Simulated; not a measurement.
## Geometry relaxation of ZrH₂SCl₃F

The run: geometry relaxation of ZrH₂SCl₃F. Method and program: RKS PBE0/def2-SVP.

The input holds or restrains some coordinates. It belongs to a series of runs on one base structure; here: pulled along the bonds that form and break, towards end B. Figures and captions count atoms from 1; the log counts them from 0 in places.

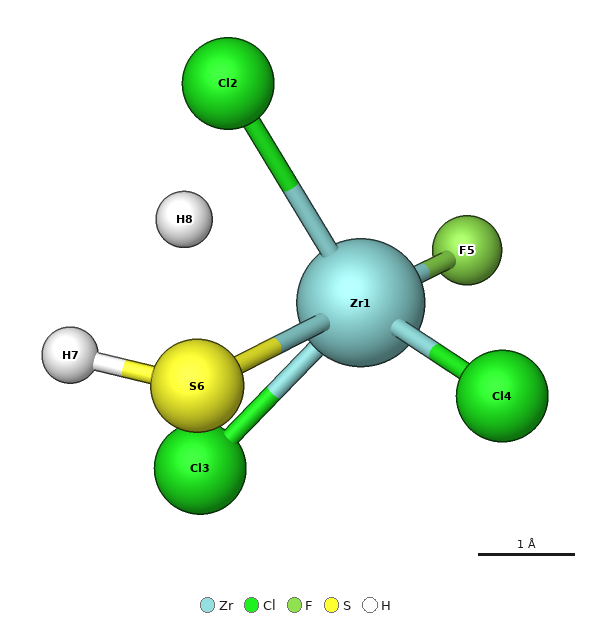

The input geometry (ball-and-stick view, seen at a tilt; atoms are numbered from 1 in the order of the input). Sticks mark near contacts. Bond lengths as drawn: Cl–Zr 2.52 to 2.87 Å, F–Zr 1.98 Å, H–S 1.40 Å and S–Zr 2.85 Å.

**Input file**
```yaml
crystal:
  periodic: [false, false, false]
  atoms:
    - { symbol: Zr, position_ang: [0.0, 0.0, 0.0] }
    - { symbol: Cl, position_ang: [0.0, 0.0, 2.87] }
    - { symbol: Cl, position_ang: [2.3764, 0.0, -0.8392] }
    - { symbol: Cl, position_ang: [-1.1869, 2.0563, -0.8392] }
    - { symbol: F, position_ang: [-0.9326, -1.6157, -0.6593] }
    - { symbol: S, position_ang: [1.4947, 2.2541, 0.8987] }
    - { symbol: H, position_ang: [2.5716, 1.8192, 1.6804] }
    - { symbol: H, position_ang: [0.8827, 1.3311, 2.2626] }
basis:
  gaussian: { orbitals: def2-SVP }
hamiltonian:
  xc: pbe0
relax:
  f_tol: 0.15
  max_steps: 25
  restrain:
    - { distance: [0, 5], at: 2.55, k: 30.0 }
    - { distance: [7, 1], at: 1.37, k: 30.0 }
    - { distance: [0, 1], at: 3.72, k: 30.0 }
    - { distance: [7, 5], at: 2.6, k: 30.0 }
```

Run on 4 threads of Arm Neoverse V2, 24 GiB of memory available, shared host.

Run as:
```bash
dft run input.yaml --threads 4 --pin off --max-ram 5120MiB --backend cpu --events-out ev --progress --plain --runs-dir out
```

**Output**
```
The last accepted step is kept in [file] (removed where the run ends without a failure and the disk answers)
Engine: dft, aarch64-unknown-linux-gnu
Functional definition: PBE0
  parameter a = 0.25
  parameter kappa = 0.804
  parameter beta = 0.06672455060314922
  exchange = (1 - a)*pbe_x(kappa = kappa, mu = beta*pi^2/3) + a*exact_x
  correlation = pbe_c(beta = beta)
1282 factors; integrals over basis functions are off by at most 3.3e-4 eV
mean field evaluation 1: about -52397.9222 eV, gradient 4.5e1 eV
mean field evaluation 2: about -52278.2571 eV, gradient 2.4e2 eV
mean field evaluation 4: about -52402.5689 eV, gradient 1.2e1 eV
mean field evaluation 8: about -52403.1061 eV, gradient 3.7e-1 eV
mean field evaluation 16: about -52403.1066 eV, gradient 8.2e-5 eV
mean field -52403.10657742 eV, -1925.7786466189 hartree, gradient 8.3e-5 eV, S^2 0.000000; 0 other end points of the search recorded, 0 dependent functions left out
the calculation of the forces begins
reference -52403.10663929 eV, -1925.7786488926 hartree; 45, 45 occupied and 82, 82 virtual orbitals, 1282 factors
relax step   1: F+E_penalty+E_count = -52403.10657742 eV  Δ(F+E_penalty+E_count) = +0.000e0 eV  max|allowed force component| = 3.242e0 eV/Å  E_restraint = 24.57173444 eV  max|allowed force component, restraints' pulls added| = 2.290e1 eV/Å  Δτ_max = 0.0000 Å  (31 SCF iters, accepted)
  distance Zr 0 - S 5 = 2.8500 Å
  distance H 7 - Cl 1 = 1.7088 Å
  distance Zr 0 - Cl 1 = 2.8700 Å
  distance H 7 - S 5 = 1.7569 Å
these checks for a lower state are left out or cut short: starts, cluster_reference, orbital_swaps, neighbouring_geometries, increment
1282 factors; integrals over basis functions are off by at most 2.9e-4 eV
mean field -52402.76392777 eV, -1925.7660544763 hartree, gradient 2.8e-5 eV, S^2 0.000000; 0 other end points of the search recorded, 0 dependent functions left out
[... from here on the field's lines of each further geometry are left out, up to the last ...]
relax step   2: F+E_penalty+E_count = -52402.76392777 eV  Δ(F+E_penalty+E_count) = +3.426e-1 eV  max|allowed force component| = 2.952e0 eV/Å  E_restraint = 10.48928830 eV  max|allowed force component, restraints' pulls added| = 1.511e1 eV/Å  Δτ_max = 0.1915 Å  (40 SCF iters, accepted)
relax step   3: F+E_penalty+E_count = -52402.78191286 eV  Δ(F+E_penalty+E_count) = -1.799e-2 eV  max|allowed force component| = 2.852e0 eV/Å  E_restraint = 2.86906461 eV  max|allowed force component, restraints' pulls added| = 7.488e0 eV/Å  Δτ_max = 0.1948 Å  (41 SCF iters, accepted)
relax step   4: F+E_penalty+E_count = -52403.37089199 eV  Δ(F+E_penalty+E_count) = -5.890e-1 eV  max|allowed force component| = 2.193e0 eV/Å  E_restraint = 0.19687985 eV  max|allowed force component, restraints' pulls added| = 2.092e0 eV/Å  Δτ_max = 0.1943 Å  (34 SCF iters, accepted)
relax step   5: F+E_penalty+E_count = -52404.03642657 eV  Δ(F+E_penalty+E_count) = -6.655e-1 eV  max|allowed force component| = 1.371e0 eV/Å  E_restraint = 0.04168733 eV  max|allowed force component, restraints' pulls added| = 8.500e-1 eV/Å  Δτ_max = 0.1948 Å  (33 SCF iters, accepted)
relax step   6: F+E_penalty+E_count = -52404.39740937 eV  Δ(F+E_penalty+E_count) = -3.610e-1 eV  max|allowed force component| = 1.161e0 eV/Å  E_restraint = 0.00867901 eV  max|allowed force component, restraints' pulls added| = 8.707e-1 eV/Å  Δτ_max = 0.1929 Å  (38 SCF iters, accepted)
relax step   7: F+E_penalty+E_count = -52404.65546599 eV  Δ(F+E_penalty+E_count) = -2.581e-1 eV  max|allowed force component| = 1.302e0 eV/Å  E_restraint = 0.00740438 eV  max|allowed force component, restraints' pulls added| = 8.956e-1 eV/Å  Δτ_max = 0.1975 Å  (37 SCF iters, accepted)
relax step   8: F+E_penalty+E_count = -52404.86153126 eV  Δ(F+E_penalty+E_count) = -2.061e-1 eV  max|allowed force component| = 1.136e0 eV/Å  E_restraint = 0.01684239 eV  max|allowed force component, restraints' pulls added| = 3.689e-1 eV/Å  Δτ_max = 0.1956 Å  (33 SCF iters, accepted)
relax step   9: F+E_penalty+E_count = -52404.97529974 eV  Δ(F+E_penalty+E_count) = -1.138e-1 eV  max|allowed force component| = 1.034e0 eV/Å  E_restraint = 0.02377965 eV  max|allowed force component, restraints' pulls added| = 1.758e-1 eV/Å  Δτ_max = 0.1949 Å  (32 SCF iters, accepted)
the calculation of the forces begins
reference -52404.98918853 eV, -1925.8478313011 hartree; 45, 45 occupied and 82, 82 virtual orbitals, 1285 factors
relax step  10: F+E_penalty+E_count = -52404.98912635 eV  Δ(F+E_penalty+E_count) = -1.383e-2 eV  max|allowed force component| = 1.040e0 eV/Å  E_restraint = 0.02643957 eV  max|allowed force component, restraints' pulls added| = 3.761e-2 eV/Å  Δτ_max = 0.0785 Å  (31 SCF iters, accepted)
  distance Zr 0 - S 5 = 2.5300 Å
  distance H 7 - Cl 1 = 1.3334 Å
  distance Zr 0 - Cl 1 = 3.7238 Å
  distance H 7 - S 5 = 2.5967 Å
1285 factors; integrals over basis functions are off by at most 1.0e-3 eV
mean field evaluation 96: about -52404.9891 eV, gradient 5.1e-2 eV
```

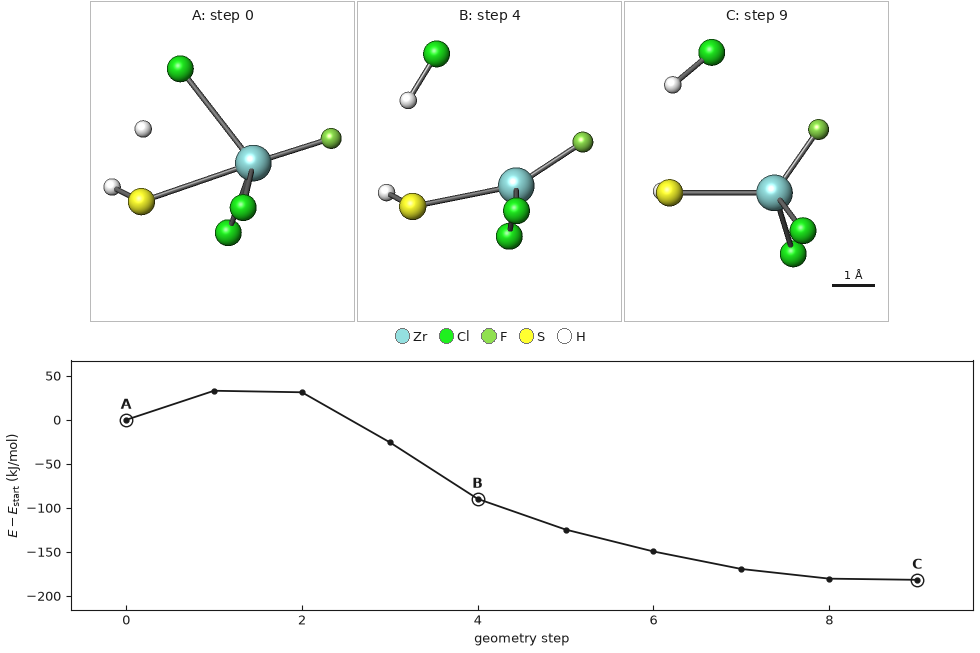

Frames of the restrained relaxation (ball-and-stick view, seen at a tilt) above the curves, on which the letters mark them (the first geometry is step 0 here and step 1 in the log).

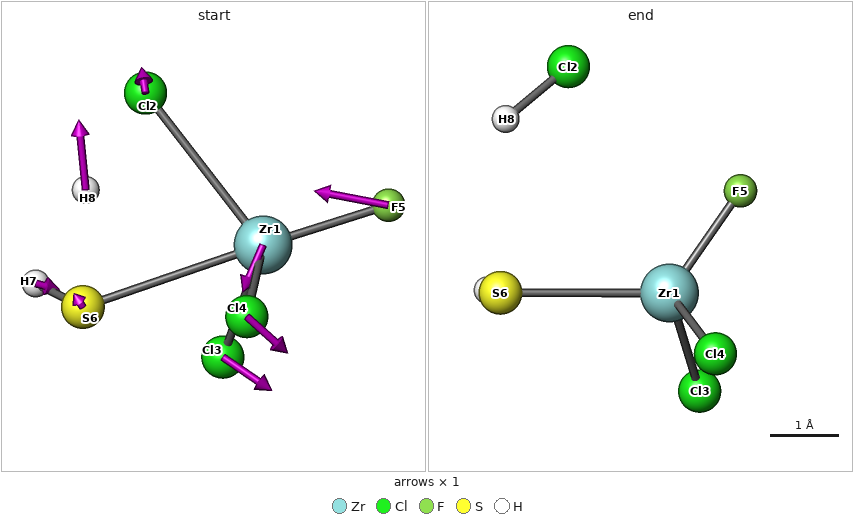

Before (left) and after (right) the restrained relaxation, at one scale (ball-and-stick view, seen at a tilt). The pink arrows give the displacements, at true length. After 9 geometry steps the energy has fallen by 181.6 kJ/mol. The largest force component goes from 3.2 to 1 eV/Å. The atom that moves furthest after the best rigid fit is F5 (1.14 Å). By element the largest moves are F 1.14 Å, H 1.08 Å, Cl 0.91 Å, Zr 0.78 Å, S 0.27 Å. Among the contacts that change: Zr1–Cl2 2.870 → 3.724 Å, Cl2–H8 1.709 → 1.333 Å, Zr1–S6 2.850 → 2.530 Å, Zr1–Cl3 2.520 → 2.325 Å. New bonds form: Cl2–H8 (1.71 → 1.33 Å). Bonds break: Zr1–Cl2 (2.87 → 3.72 Å). Among the angles that change: F5–Zr1–S6 176.5° → 125.0°, Cl3–Zr1–S6 67.1° → 105.0°, Cl4–Zr1–S6 72.9° → 102.7°. (Atoms are counted from 1 in the order of the input.)

```
mean field -52404.98912635 eV, -1925.8478290160 hartree, gradient 2.3e-5 eV, S^2 0.000000; 1 other end points of the search recorded, 0 dependent functions left out
the calculation of the forces begins
reference -52404.98918853 eV, -1925.8478313011 hartree; 45, 45 occupied and 82, 82 virtual orbitals, 1285 factors
Total energy: -52404.98918853 eV, -1925.8478313011 hartree
Atom 0 at     0.388165     0.546005    -0.378678 Å, force     0.288277     0.452810     0.216264 eV/Å
Atom 1 at     0.016971    -0.220332     3.246477 Å, force     0.263473     1.040109     0.029148 eV/Å
Atom 2 at     2.153304    -0.205299    -1.691423 Å, force    -0.002535    -0.005178    -0.003470 eV/Å
Atom 3 at    -1.119833     1.759349    -1.656158 Å, force    -0.015008     0.002153    -0.002958 eV/Å
Atom 4 at    -0.504482    -0.998625     0.220868 Å, force    -0.002925    -0.000867     0.014850 eV/Å
Atom 5 at     1.396587     2.315826     1.121880 Å, force    -0.310836    -0.460820    -0.272211 eV/Å
Atom 6 at     2.511307     1.584604     1.362322 Å, force     0.008616    -0.016756     0.007988 eV/Å
Atom 7 at     0.363879     1.063471     3.148711 Å, force    -0.229062    -1.011450     0.010389 eV/Å
Dipole moment:     0.177945     0.087355     0.114666 e Å
```

**Trajectory as extended XYZ (Å, eV, eV/Å), 10 frames, from step=1 to step=10**
```
8
Properties=species:S:1:pos:R:3:forces:R:3 step=1 energy=-52403.10658
Zr    0.0000    0.0000    0.0000    1.2450   1.4857  -0.2355
Cl    0.0000    0.0000    2.8700    0.0658  -0.0517  -1.8418
Cl    2.3764    0.0000   -0.8392   -2.0447  -1.2695  -0.0855
Cl   -1.1869    2.0563   -0.8392    0.7710  -2.1706   0.5985
F    -0.9326   -1.6157   -0.6593    1.0614   1.8074   0.8580
S     1.4947    2.2541    0.8987   -0.4552  -0.9745   3.2419
H     2.5716    1.8192    1.6804   -0.4168   0.1964  -1.1592
H     0.8827    1.3311    2.2626   -0.2265   0.9768  -1.3763
8
Properties=species:S:1:pos:R:3:forces:R:3 step=2 energy=-52402.76393
Zr    0.0526    0.0738   -0.1538    1.0146   1.0902   0.2408
Cl    0.0234    0.0338    3.0185    0.7592   1.0126  -1.7983
Cl    2.3602   -0.0145   -0.8439   -1.2718  -1.4380  -0.6492
Cl   -1.1812    2.0378   -0.8360    0.4255  -1.5232   0.0763
F    -0.9192   -1.5931   -0.6508    1.0770   1.8160   0.7478
S     1.5126    2.2625    0.7865   -0.2067  -0.7098   2.9515
H     2.5588    1.8250    1.6599   -0.9371   0.2826  -1.4194
H     0.7987    1.2195    2.3937   -0.8607  -0.5303  -0.1495
8
Properties=species:S:1:pos:R:3:forces:R:3 step=3 energy=-52402.78191
Zr    0.1113    0.1533   -0.2740    0.3190   0.0798   0.4854
Cl    0.0407    0.0597    3.1417    0.6634   0.9077  -1.2647
Cl    2.3511   -0.0412   -0.8636   -0.1424  -1.5830  -1.0994
Cl   -1.1794    2.0217   -0.8421   -0.0623  -0.6407  -0.3703
F    -0.8987   -1.5589   -0.6383    1.2088   2.0306   0.7268
S     1.5218    2.2634    0.6777   -0.0037  -0.4382   2.8517
H     2.5364    1.8305    1.6322   -1.2394   0.3564  -1.7056
H     0.7226    1.1164    2.5404   -0.7433  -0.7124   0.3761
8
Properties=species:S:1:pos:R:3:forces:R:3 step=4 energy=-52403.37089
Zr    0.1955    0.2449   -0.3612   -0.0805  -0.3191   0.5470
Cl    0.0295    0.0409    3.2797    0.2375   0.2633  -0.6198
Cl    2.3827   -0.1568   -0.9612    0.2820  -1.0504  -0.9312
Cl   -1.2003    2.0140   -0.8900   -0.2986  -0.1200  -0.5903
F    -0.8316   -1.4477   -0.5966    0.9847   1.5793   0.5960
S     1.4757    2.2653    0.6399    0.0890  -0.4587   2.1932
H     2.4884    1.8333    1.5488   -0.9318   0.2462  -1.3501
H     0.6660    1.0510    2.7144   -0.2822  -0.1406   0.1552
8
Properties=species:S:1:pos:R:3:forces:R:3 step=5 energy=-52404.03643
Zr    0.2629    0.3126   -0.3697    0.3384   0.4617   0.2618
Cl    0.0065   -0.0216    3.3141    0.3830   0.5493  -0.6259
Cl    2.3978   -0.2936   -1.0991   -0.1968  -0.2667  -0.4302
Cl   -1.2289    1.9921   -0.9944   -0.0465  -0.2346  -0.4652
F    -0.7483   -1.3233   -0.5031    0.3378   0.5090   0.5069
S     1.3988    2.3190    0.7345    0.4338  -0.9233   1.3705
H     2.4920    1.8088    1.4594   -0.8407   0.3372  -0.8500
H     0.6251    1.0509    2.8323   -0.4091  -0.4326   0.2321
8
Properties=species:S:1:pos:R:3:forces:R:3 step=6 energy=-52404.39741
Zr    0.2991    0.3809   -0.4035    0.3815   0.4165   0.2584
Cl   -0.0010   -0.1025    3.2796    0.5845   1.1608  -0.5729
Cl    2.3765   -0.3260   -1.2299   -0.2935  -0.0186  -0.3038
Cl   -1.2518    1.9635   -1.1448    0.1298  -0.2165  -0.3251
F    -0.6923   -1.2494   -0.3339    0.2028   0.3092   0.4233
S     1.3863    2.3165    0.8285    0.3288  -0.8087   0.8343
H     2.5266    1.7805    1.4210   -0.7388   0.2262  -0.5494
H     0.5625    1.0815    2.9569   -0.5951  -1.0687   0.2351
8
Properties=species:S:1:pos:R:3:forces:R:3 step=7 energy=-52404.65547
Zr    0.3390    0.4224   -0.4211    0.1072   0.2577   0.5380
Cl   -0.0030   -0.1471    3.2371    0.5755   1.3023  -0.3797
Cl    2.3408   -0.3205   -1.3586   -0.1254   0.0104  -0.2900
Cl   -1.2185    1.9348   -1.2637    0.0925  -0.1414  -0.3037
F    -0.6499   -1.1883   -0.1509    0.2889   0.4403   0.2419
S     1.3710    2.3211    0.9116   -0.0710  -0.6853   0.2915
H     2.5091    1.7395    1.3976   -0.2900   0.0500  -0.2282
H     0.5175    1.0831    3.0219   -0.5776  -1.2339   0.1303
8
Properties=species:S:1:pos:R:3:forces:R:3 step=8 energy=-52404.86153
Zr    0.3606    0.4673   -0.4040    0.2326   0.4794   0.3067
Cl   -0.0176   -0.1811    3.2415    0.4628   1.1356  -0.2165
Cl    2.2856   -0.2827   -1.4932   -0.1854   0.0484  -0.1343
Cl   -1.1860    1.8832   -1.4233    0.1497  -0.1786  -0.1339
F    -0.5929   -1.1122    0.0200    0.1222   0.1780   0.1613
S     1.3739    2.3211    0.9922   -0.3335  -0.5247   0.0008
H     2.5118    1.6922    1.3691   -0.0004  -0.0678  -0.0561
H     0.4706    1.0573    3.0717   -0.4480  -1.0703   0.0721
8
Properties=species:S:1:pos:R:3:forces:R:3 step=9 energy=-52404.97530
Zr    0.3885    0.5191   -0.3865    0.1657   0.3989   0.2317
Cl   -0.0298   -0.2055    3.2396    0.3881   1.0338  -0.0158
Cl    2.1965   -0.2392   -1.6504   -0.1150   0.0508   0.0193
Cl   -1.1305    1.8043   -1.5927    0.0918  -0.1165   0.0045
F    -0.5272   -1.0344    0.1793    0.1069   0.1758  -0.0134
S     1.3698    2.3263    1.0911   -0.1950  -0.5898  -0.2026
H     2.5076    1.6309    1.3522   -0.0746   0.0353  -0.0292
H     0.4310    1.0435    3.1413   -0.3679  -0.9883   0.0055
8
Properties=species:S:1:pos:R:3:forces:R:3 step=10 energy=-52404.98913
Zr    0.3882    0.5460   -0.3787    0.2883   0.4528   0.2163
Cl    0.0170   -0.2203    3.2465    0.2635   1.0401   0.0291
Cl    2.1533   -0.2053   -1.6914   -0.0025  -0.0052  -0.0035
Cl   -1.1198    1.7593   -1.6562   -0.0150   0.0022  -0.0030
F    -0.5045   -0.9986    0.2209   -0.0029  -0.0009   0.0149
S     1.3966    2.3158    1.1219   -0.3108  -0.4608  -0.2722
H     2.5113    1.5846    1.3623    0.0086  -0.0168   0.0080
H     0.3639    1.0635    3.1487   -0.2291  -1.0114   0.0104
```

**Summary**

| quantity | value |
| --- | --- |
| outcome | converged under the restraints of the input |
| total energy | −52404.9892 eV |
| mean-field energy | −52404.9892 eV |
| largest force (length of the vector) at the end, held atoms and coordinates included | 1.073 eV/Å |
| wall time | 34 s (CPU time 2.1 min) |
| peak memory | 0.35 GiB |
